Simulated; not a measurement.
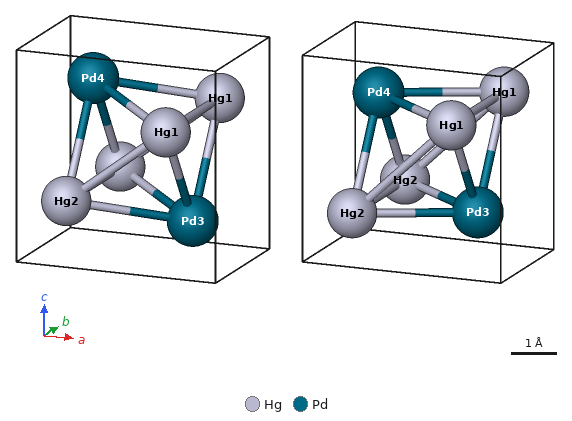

Two geometries of solid HgPd (built on the AuCd (B19)_51 type) (coarse preliminary run), drawn at one scale. One is the start of a relaxation, the other its converged end. A ball-and-stick model of the cell of the calculation, seen slightly off an axis.

The calculation used DFT PBE, scalar-relativistic, plane waves, PAW. Settings: plane-wave cutoff 420 eV; k-point mesh 4 × 6 × 4; occupations gaussian; smearing width 0.1 eV; no spin polarisation; cell and atoms relaxed; force threshold 0.04 eV/Å; at most 70 steps.

**Which one is relaxed?**

The right one is the relaxed one. Case: AuCd (B19) type (Pmma, No. 51). The largest moves relative to the cell, 0.25 Å, are those of Hg1 and Hg2. Hg1 goes along +c. Largest moves by element: Hg 0.25 Å, Pd 0.23 Å. The drawn cell changes as follows: a 4.819 → 4.807 Å (−0.3 %), b 3.189 → 3.122 Å (−2.1 %), c 4.921 → 4.798 Å (−2.5 %); the volume changes by −4.8 %. Some distances before and after: Hg1–Hg2 3.032 → 3.317 Å, Pd3–Pd4 3.038 → 3.299 Å, Hg1–Pd4 2.954 → 2.869 Å, Hg1–Pd3 2.936 → 2.851 Å. The space group stays Pmma (No. 51). After 3 accepted moves (5 points after the start) the energy has fallen by 0.143 eV per cell of the calculation. The largest force component goes from 0.45 to 0.015 eV/Å. The pressure goes from −4.89 to −0.09 GPa. The line search rejected the trial step at point 1 of the run. The SCF was repeated once at an unchanged geometry on a basis and grid sized afresh for the cell, which shifted the energy by 1.5 meV per cell of the calculation at most.

Run time: the PBE cell relaxation behind this (4 atoms in its input) took 38 s (wall time) on one thread of Arm Neoverse V2, with a peak memory of 0.39 GiB. Launch command: `dft run input.yaml --threads 1 --pin off --max-ram 2560MiB --backend cpu --events-out ev --progress --plain --runs-dir out`. The host was shared with other jobs. The program was a development build.
